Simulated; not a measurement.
## What other settings do to the phonons of Ba2C (built on the sites of a database entry of Be2C)

Which inputs matter for the phonons of Ba2C (built on the sites of a database entry of Be2C), and which break the run?

Method: DFT LDA, scalar-relativistic, plane waves, PAW.

The structure was built from a prototype and need not be the compound's stable phase.

## 1. Starting point

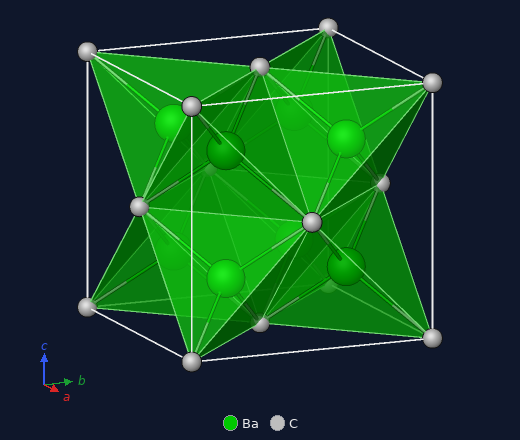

The starting structure, seen slightly off an axis (barium green, carbon light grey). This picture shows the conventional cell, with its axes. Some periodic images of atoms are drawn too.

## 2. Linear response at the zone centre

The cell comes from relaxations at this level that are not shown. The zone centre comes first: it holds the modes that light can see, as far as symmetry allows. No field response is asked, since the mesh shows no gap.

Input file input.yaml:

```yaml
crystal:
  lattice:
    - [0.0, 3.3958497574, 3.3958497574]
    - [3.3958497574, 0.0, 3.3958497574]
    - [3.3958497574, 3.3958497574, 0.0]
  atoms:
    - { symbol: Ba, position: [0.25, 0.25, 0.25] }
    - { symbol: Ba, position: [0.75, 0.75, 0.75] }
    - { symbol: C, position: [0.0, 0.0, 0.0] }
kpoints:
  mp_grid: { grid: [10, 10, 10] }
hamiltonian:
  xc: lda
scf:
  occupations: { method: methfessel_paxton, width: 0.15 }
output:
  eigenvalues: true
phonons:
  method: dfpt
```

Command:

```console
dft run input.yaml --threads 4 --pin off --max-ram 7168MiB --backend cpu --events-out ev --progress --plain --runs-dir out
```

Numbers of over 12 decimals in the logs are rounded to 6 here.

What it wrote:

```text
zone centre: on kpoints.mp_grid the ground state, and the responses unless they are solved on pairs of k-points, stand on 102 of the mesh's 1000 k-points, reduced under 8 symmetry operations, with k and −k counted as one. Each operation leaves every solved displacement unchanged or reverses it
Engine: dft, aarch64-unknown-linux-gnu
Pseudopotentials: kind: paw
Pseudopotential: Ba, paw, valence charge 10, recommended cutoff 420 eV (normal), Ba.paw
Pseudopotential: C, paw, valence charge 4, recommended cutoff 420 eV (normal), C.paw
Functional definition: SPW92
  exchange = slater_x
  correlation = pw_c
Crystal: 3 atoms, lattice volume = 78.320 Å³
Basis set: ecut = 420 eV, 1471 PW (Γ), exchange–correlation on 72×72×72 points (8 copies of the dense FFT grid, shifted against one another)
Bands: 16, of which v1, the nominal top of the filled ones, is band 12 counted from 1 (11 counted from 0)
Symmetry: 48 space group operations
k-points: 102 of 1000 (irreducible under 8 space group operations, time reversal used)
Non-local potential: Ba, projectors of the file, l = 0: 3, l = 1: 2, l = 2: 2, l = 3: 2
Non-local potential: C, projectors of the file, l = 0: 2, l = 1: 2, l = 2: 1
PAW form: soft (Blöchl's): semilocal exchange-correlation on the pseudo side does not see the compensation charge
PAW frozen core: Ba, regenerated for the run's functional, and the local potential with it (the file was generated under x = pbe(κ = 0.804, μ = 0.219515), c = pbe(β = 0.066725))
PAW frozen core: C, regenerated for the run's functional, and the local potential with it (the file was generated under x = pbe(κ = 0.804, μ = 0.219515), c = pbe(β = 0.066725))
PAW one-centre angular grid: Ba, 194 points (default); XC on 64 Gauss nodes
PAW one-centre angular grid: C, 110 points (default); XC on 64 Gauss nodes
Initial density: superposition of atomic densities (neutral atoms: chi_scale 0, normalization atom), corrected by the library's trained network
Initial wavefunctions: pseudopotential atomic-orbital guess
Functional: x = slater, c = lda
SCF iter   1: F=—  HF=-11800.501726 eV  |F-HF|=—  |Δ(HF+E_count)|=         —  Δρ=1.40e-2  dr2=3.66e-1  ethr=1.77e-3  ⟨swp⟩=8.5  Hψ=10214  notcnv=0
preconditioner: auto → Kerker (q_TF=auto, 2.240 Å⁻¹)  [metal: Δε(μ)=0.046 eV  Ē_g=10.880 eV  σ=0.150 eV  W_gap=0.26  n_scr=14 (ndim 8)  ℏωp=18.8 eV  f_vac=0.000  D(μ)=1.12/eV (n_scr^D=8)]
SCF iter   2: F=—  HF=-11800.455222 eV  |F-HF|=—  |Δ(HF+E_count)|=   4.65e-2  S|Δr|=    0.00e0  Δρ=5.64e-3  dr2=2.39e-2  ethr=1.53e-3  ⟨swp⟩=2.1  Hψ=3112  notcnv=0
SCF iter   3: F=—  HF=-11800.451883 eV  |F-HF|=—  |Δ(HF+E_count)|=   3.34e-3  S|Δr|=    0.00e0  Δρ=2.03e-3  dr2=2.77e-3  ethr=9.95e-5  ⟨swp⟩=2.0  Hψ=2042  notcnv=0
SCF iter   4: F=—  HF=-11800.451476 eV  |F-HF|=—  |Δ(HF+E_count)|=   4.07e-4  S|Δr|=    0.00e0  Δρ=3.20e-4  dr2=1.81e-4  ethr=1.16e-5  ⟨swp⟩=1.4  Hψ=1801  notcnv=0
SCF iter   5: F=—  HF=-11800.451447 eV  |F-HF|=—  |Δ(HF+E_count)|=   2.92e-5  S|Δr|=    0.00e0  Δρ=5.64e-5  dr2=2.93e-6  ethr=7.54e-7  ⟨swp⟩=1.5  Hψ=1727  notcnv=0
SCF iter   6: F=—  HF=-11800.451447 eV  |F-HF|=—  |Δ(HF+E_count)|=   2.81e-7  S|Δr|=    0.00e0  Δρ=1.42e-5  dr2=3.06e-7  ethr=1.22e-8  ⟨swp⟩=2.4  Hψ=2758  notcnv=0
SCF iter   7: F=—  HF=-11800.451447 eV  |F-HF|=—  |Δ(HF+E_count)|=   1.52e-7  S|Δr|=    0.00e0  Δρ=3.74e-6  dr2=1.95e-8  ethr=1.27e-9  ⟨swp⟩=1.8  Hψ=2050  notcnv=0
SCF iter   8: F=—  HF=-11800.451447 eV  |F-HF|=—  |Δ(HF+E_count)|=   1.58e-9  S|Δr|=    0.00e0  Δρ=4.69e-7  dr2=1.87e-10  ethr=8.12e-11  ⟨swp⟩=2.0  Hψ=2010  notcnv=0
SCF iter   9: F=-11800.451447 eV  HF=-11800.451447 eV  |F-HF|=1.82e-12  |Δ(HF+E_count)|=  1.82e-12  S|Δr|=    0.00e0  Δρ=9.11e-8  dr2=5.38e-12  ethr=1.00e-12  ⟨swp⟩=6.5  Hψ=8266  notcnv=0
SCF 1 converged in 9 iterations: F = -11800.451447 eV  dr2 = 5.38e-12
  greatest PAW one-centre occupation: 0.957 electrons in one spin orbital (limit 2), on the Ba atom at site 1 (counted from 0), in its partial waves of l = 0
DFPT response loops at Γ: preconditioner auto → Kerker (q_TF=auto, 2.240 Å⁻¹) (partly filled bands, converged f_vac=0.000); β = 1.00, the filter's whole step (`scf.mixing.beta` (0.50) is not read by the response loops under this deck's `scf.mixing.preconditioner`; to damp them name `kerker` or `kerker_dos`, under which they read `scf.mixing.beta`, and type it under 1.00, their step now; both keys bind the ground state too); Broyden in place of MSR1
SCF converged after 9 iterations
Stability not checked: this state was not tested for a lower state beside it, because cold or Methfessel-Paxton smearing, or corrected tetrahedra, fill the levels in a way that the test cannot read (fill_not_monotonic; see scf.lower_state_search)
Free energy (F): -11800.451447 eV
Harris-Foulkes:  -11800.451447 eV  (|F-HF|=1.82e-12)
Internal energy: -11800.453514 eV  (E = F + TS)
E sigma→0 (E₀):  -11800.451964 eV
Entropy (-TS):   0.002067 eV (0.689 meV/atom)
Fermi energy:    10.511818 eV
--- Per-component energies (eV) ---
  E_band       = -37.696408
  E_kinetic    = 425.394785
  E_local      = -543.321438  (includes V_loc(G=0)·N_el)
  E_nonlocal   = 149.364960
  E_hartree    = 173.755990
  E_xc         = -382.792052
  E_vxc        = -332.881904  (∫ρ·V_xc dr)
  E_paw        = -10206.579630  (= ΣΔE_a)
  E_vpaw       = -83.764820  (= ΣTr[D̂ρ^β])
  E_aug_tail   = 0.000002  (compensation charges beyond the density's cutoff)
  E_ewald      = -1416.903993
  E_core_change = 0.627864  (= ΣΔE_core)
  E_smearing   = 0.002067  (= −TS)
  E_closure    = 0.000000  (closes the sum)
  Σ components = -11800.451447   (vs F -11800.451447, Δ=0.00e0)
--- Band table (eV; the first three rows and the last of 102) ---
  k-point 0: bands = [... 8 lower, 2.4532, 8.3067, 8.3067, 8.3067, 10.5899, 10.5899, 10.7024, 15.0330]
  k-point 1: bands = [... 8 lower, 2.5530, 8.3272, 8.4000, 8.4000, 10.7501, 10.7501, 11.0472, 14.6084]
  k-point 2: bands = [... 8 lower, 2.7790, 8.5244, 8.6667, 8.6667, 11.2083, 11.2083, 11.8358, 13.8583]
  k-point 101: bands = [... 8 lower, 3.1100, 9.5323, 9.5750, 10.0262, 11.3896, 12.4792, 12.5970, 13.7060]
--- Phonons (Γ-DFPT): 2 representative perturbations + reference, on 102 of 1000 k-points (Σ response iterations 7) ---
  k mesh reduced under 8 symmetry operations, with k and −k counted as one. Each operation leaves every solved displacement unchanged or reverses it
  ASR residual: 1.088e-4 → 0.000e0 eV/Å²; symmetrization residual: 8.805e-7 eV/Å²
  ASR residual per site (eV/Å²): 5.69e-6 5.69e-6 1.09e-4
  Γ frequencies (cm⁻¹): 0.00 0.00 0.00 67.96 67.96 67.96 247.04 247.04 247.04
  non-analytic LO–TO correction: not included (Born effective charges unavailable; polar crystals: no LO–TO splitting at Γ)
```

Elapsed: 18 s, on 4 threads of Arm Neoverse V1, shared host; peak memory 0.77 GiB.

In the SCF lines HF is the Harris–Foulkes energy and dr2 the Hartree energy of the density residual, in eV; the loop may stop once dr2 is under the threshold and the program's other checks hold. Hψ counts applications of the Hamiltonian.

This step gave:

```
volume per atom                                         : 26.11 Å³
gap on the k-mesh                                       : 0 eV
sum-rule residual before enforcement                    : 1.09e-4 eV/Å²
point group                                             : m-3m
highest optical mode at the zone centre (no LO-TO term) : 247.0 cm⁻¹
lowest optical zone-centre mode                         : 67.96 cm⁻¹
```

Patterns of degenerate modes are one choice out of their space. The modes at Γ (shares of kinetic energy by element, %):

```csv
mode,frequency (cm⁻¹),symmetry,Ba %,C %
1,0.0,acoustic,96,4
2,0.0,acoustic,96,4
3,0.0,acoustic,96,4
4,68.0,T2g,100,0
5,68.0,T2g,100,0
6,68.0,T2g,100,0
7,247.0,T1u,4,96
8,247.0,T1u,4,96
9,247.0,T1u,4,96
```

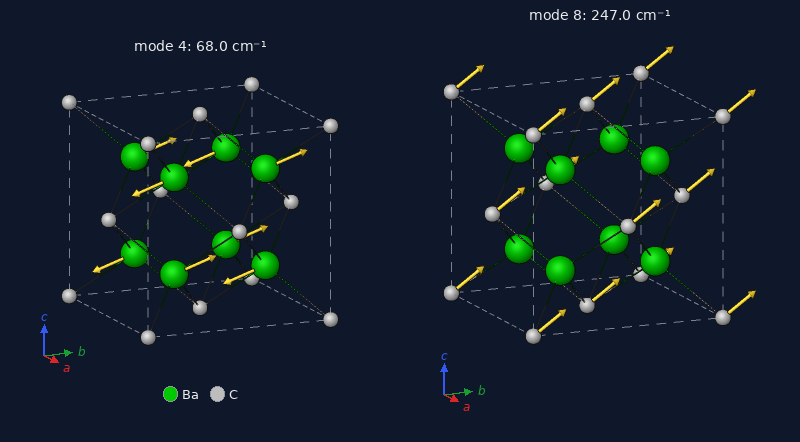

Displacement patterns of modes 4 and 8 at Γ; arrows are exaggerated. Some periodic images of atoms are drawn too.

Before it was imposed, the acoustic sum rule was missed by 1.1e-4 eV/Å². Small misses are needed for a sound result but don't prove that mesh and cutoff are converged. The lowest optical mode is real, 68.0 cm⁻¹.

## 3. Phonons on a q mesh

Stability and thermal properties need the whole zone. Linear response on a 2×2×2 q mesh gives force constants as far as a supercell of that size would.

input.yaml, as its differences from that of step 2:

```diff
@@ -19 +19,8 @@
   method: dfpt
+  qmesh: [2, 2, 2]
+  temperatures: { t_max: 1000, t_step: 50 }
+  qpath:
+    path:
+      - [[0.0, 0.0, 0.0], [0.5, 0.0, 0.5], [0.625, 0.25, 0.625]]
+      - [[0.375, 0.375, 0.75], [0.0, 0.0, 0.0], [0.5, 0.5, 0.5], [0.5, 0.25, 0.75], [0.5, 0.0, 0.5]]
+    npoints: 10
```

What it wrote:

```text
Warning: phonons: the dynamical matrix that this run interpolates holds no multipole term above the dipole-dipole one, and a site of this crystal is no centre of inversion, so its interpolated transverse optical and acoustic branches and sound speeds can stay off near Gamma, and the density of states and the thermodynamics with them. What a run solves at a wave vector of phonons.qpoints, Gamma apart, where the deck admits one, is free of this, and under fd what a larger phonons.supercell samples
[...]
Crystal: 3 atoms, lattice volume = 78.320 Å³
Basis set: ecut = 420 eV, 1471 PW (Γ), exchange–correlation on 72×72×72 points (8 copies of the dense FFT grid, shifted against one another)
Bands: 16, of which v1, the nominal top of the filled ones, is band 12 counted from 1 (11 counted from 0)
Symmetry: 48 space group operations
k-points: 47 of 1000
[...]
SCF iter   1: F=—  HF=-11800.501880 eV  |F-HF|=—  |Δ(HF+E_count)|=         —  Δρ=1.40e-2  dr2=3.66e-1  ethr=1.77e-3  ⟨swp⟩=8.5  Hψ=4724  notcnv=0
[...]
SCF iter   9: F=-11800.451447 eV  HF=-11800.451447 eV  |F-HF|=5.46e-12  |Δ(HF+E_count)|=  1.09e-11  S|Δr|=    0.00e0  Δρ=8.50e-8  dr2=5.17e-12  ethr=1.00e-12  ⟨swp⟩=5.0  Hψ=4035  notcnv=0
SCF 1 converged in 9 iterations: F = -11800.451447 eV  dr2 = 5.17e-12
[...]
iter 1 solved again at ethr=4.53e-7 eV; its pass at ethr=3.10e-3 eV (dr2=1.09e-4 eV) is discarded
SCF iter   1: F=—  HF=-11800.451447 eV  |F-HF|=—  |Δ(HF+E_count)|=         —  Δρ=5.45e-7  dr2=1.41e-10  ethr=4.53e-7  ⟨swp⟩=3.0  Hψ=6617  notcnv=0
eigensolver tolerance schedule: the retry pair's looser diagonalisation over-reported the residual by 774266.19 of it (diagonalisation noise at an unbounded share of the residual, at the tolerance the schedule requests for it); recorded, not acted on — ethr = c·dr2/N_el stays at c = 1.0e-1
[...]
SCF iter   2: F=—  HF=-11800.451447 eV  |F-HF|=—  |Δ(HF+E_count)|=   6.92e-7  S|Δr|=    0.00e0  Δρ=3.48e-7  dr2=1.19e-10  ethr=1.00e-12  ⟨swp⟩=4.1  Hψ=2175  notcnv=0
[...]
SCF iter   4: F=-11800.451447 eV  HF=-11800.451447 eV  |F-HF|=0.00e0  |Δ(HF+E_count)|=  3.64e-12  S|Δr|=    0.00e0  Δρ=1.33e-7  dr2=7.61e-12  ethr=1.00e-12  ⟨swp⟩=3.2  Hψ=2270  notcnv=0
SCF 2 converged in 4 iterations: F = -11800.451447 eV  dr2 = 7.61e-12
phonons: the bands overlap, so this run is a metal and interpolates without the dipole-dipole term. If the crystal is really an insulator or semiconductor, its LO-TO splitting is missing
NSCF: frozen V_eff on 47 k-points
WARN: eigensolver did not converge in 5 slots of this pass, the one above among them; of largest residual over every band (k=5): 1 band(s) unlocked (lowest unlocked band 15, counted from 0; max residual 4.83e-3 eV among the unlocked bands, 4.83e-3 eV over every band); of lowest unlocked band (k=5): band 15
[...]
DFPT response loops at q = (0, 0, 0) (fractional): preconditioner auto → Kerker (q_TF=auto, 2.240 Å⁻¹) (partly filled bands, converged f_vac=0.000); β = 1.00, the filter's whole step (`scf.mixing.beta` (0.50) is not read by the response loops under this deck's `scf.mixing.preconditioner`; to damp them name `kerker` or `kerker_dos`, under which they read `scf.mixing.beta`, and type it under 1.00, their step now; both keys bind the ground state too); Broyden in place of MSR1
[...]
SCF converged after 9 iterations
[...]
Free energy (F): -11800.451447 eV
[...]
Internal energy: -11800.453514 eV  (E = F + TS)
E sigma→0 (E₀):  -11800.451964 eV
Entropy (-TS):   0.002067 eV (0.689 meV/atom)
Fermi energy:    10.511818 eV
[...]
--- Band table (eV; the first three rows and the last of 47) ---
  k-point 0: bands = [... 8 lower, 2.4532, 8.3067, 8.3067, 8.3067, 10.5899, 10.5899, 10.7024, 15.0330]
  k-point 1: bands = [... 8 lower, 2.5530, 8.3272, 8.4000, 8.4000, 10.7501, 10.7501, 11.0472, 14.6084]
  k-point 2: bands = [... 8 lower, 2.7790, 8.5244, 8.6667, 8.6667, 11.2083, 11.2083, 11.8358, 13.8583]
  k-point 46: bands = [... 8 lower, 3.1100, 9.5323, 9.5750, 10.0262, 11.3896, 12.4792, 12.5970, 13.7060]
--- Phonons (Γ-DFPT): 2 representative perturbations + reference (Σ response iterations 7) ---
  ASR residual: 8.340e-5 → 0.000e0 eV/Å²; symmetrization residual: 3.346e-7 eV/Å²
  ASR residual per site (eV/Å²): 6.40e-6 6.40e-6 8.34e-5
  Γ frequencies (cm⁻¹): 0.00 0.00 0.00 67.96 67.96 67.96 247.04 247.04 247.04
--- Phonons (arbitrary-q DFPT): 3 irreducible q on the 2×2×2 mesh ---
  q = [0.0000, 0.0000, 0.0000] (star 1, of the zone-centre solve; hermiticity 2.59e-7, symmetrization 4.71e-14): -0.00 -0.00 -0.00 67.96 67.96 67.96 247.04 247.04 247.04
  q = [0.0000, 0.0000, -0.5000] (star 4, 2 solved perturbations on 282 of 1000 k-point pairs; hermiticity 2.60e-7, symmetrization 8.82e-14): 56.59 56.59 78.07 81.34 81.34 90.60 204.54 204.54 288.99
  q = [0.0000, -0.5000, -0.5000] (star 3, 4 solved perturbations in 546 linear systems a pass and spin channel, the states on 171 of 1000 k-point pairs; hermiticity 2.16e-8, symmetrization 7.89e-14): -29.98 39.77 39.77 73.16 73.16 99.36 99.36 121.83 347.18
  sum rule: each row above includes the acoustic sum rule's correction from the zone centre's row sums; it moved no ω² by more than (1.37 cm⁻¹)²
  mesh force constants: q→R imaginary residual 6.69e-17; ASR residual 8.340e-5 → 0.000e0 eV/Å²; symmetrization residual 3.109e-15 eV/Å²
  interpolated dispersion: 62 rows × 9 modes
  density of states and harmonic sums: on the 16×16×16 q-mesh, interpolated from the force constants of a 2×2×2 supercell (no non-analytic term)
  largest difference from the sums on the solved wave vectors: F 1.82e-1 eV, S 2.41e-4 and C_V 5.91e-5 eV/K
  zero-point energy: 0.065904 eV/cell   skipped modes (ω ≤ 0): 16, of them read as no rigid motion or as one in doubt: 13 (6.372e-2 modes/cell left out, lowest -29.98 cm⁻¹)   left out of the sums: 7.16e-3 of the cell's modes: C_V's classical limit lies that fraction below 3 k_B per atom; for a crystal, a wire or a layer, F and S can be off by more, and a phonons.interpolated_qmesh denser along its periods is the remedy for the sampling
```

The job ended after 86 s (4 threads; peak memory 1.2 GiB).

This step gave:

```yaml
sum_rule_residual_before_enforcement: 8.34e-5 eV/Å²
lowest_frequency_on_the_path: -29.98 cm⁻¹
highest_frequency_on_the_path_or_at_a_solved_wavevector: 347.2 cm⁻¹
lowest_mode_on_the_q_mesh_acoustic_modes_at_gamma_apart: -29.98 cm⁻¹
```

Frequencies (cm⁻¹) solved at each irreducible wavevector; negative means imaginary. Frequencies by wavevector, by row:

```csv
q in reciprocal lattice units,star,mode 1,mode 2,mode 3,mode 4,mode 5,mode 6,mode 7,mode 8,mode 9
0 0 0,1,0,0,0,68,68,68,247,247,247
0 0 -0.5,4,56.6,56.6,78.1,81.3,81.3,90.6,204.5,204.5,289
0 -0.5 -0.5,3,-30,39.8,39.8,73.2,73.2,99.4,99.4,121.8,347.2
```

Symmetry leaves 3 wavevectors to solve. The lowest mode among them, the acoustic zeros apart, lies at q = (0, -0.5, -0.5) and is imaginary, 30.0i cm⁻¹, so the energy falls along it.

(Continued in part 2 of 2.)

[Logs are printed without paths, hosts, clocks, repeated set-up lines and the standing remarks that a program may print on its own settings, such as how far it seeks lower states.]

[Hosts, paths, dates, database ids (printed as entryN), source tags and the programs' standing remarks are cut or masked in the printed files.]
